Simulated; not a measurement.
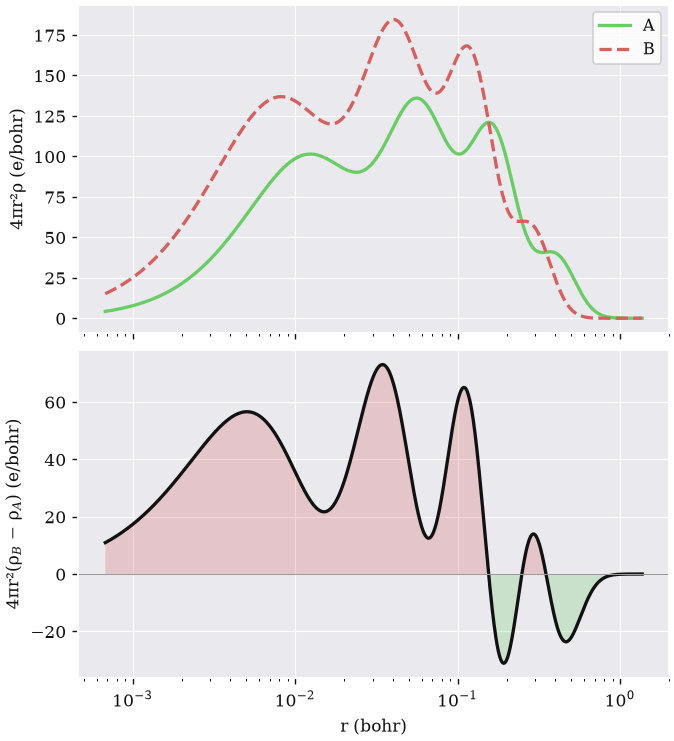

Two nuclei with the same 39 electrons, [Kr] 4d3 (high spin), were computed: Pu⁵⁵⁺; W³⁵⁺. Level of theory: scalar-relativistic Kohn-Sham, PBEsol, spin-polarised, spherical densities, point nucleus. Computed with the in-house radial solver.

The plot shows both radial densities and the radial density of run B less that of run A; on the logarithmic r axis, areas aren't charges.

Assign A and B and describe the change of the density.

Answer. A is W³⁵⁺; B is Pu⁵⁵⁺. B holds 7.2 electrons more than A where the difference is positive (most at r = 0.034 bohr) and 7.2 electrons fewer where it is negative (most at r = 0.19 bohr), with no net change. The larger nuclear charge draws every shell in.

Cost: of two timed runs behind this, the shorter needed 0.2 s of wall time and the longer 0.22 s, on one thread (processor not recorded).
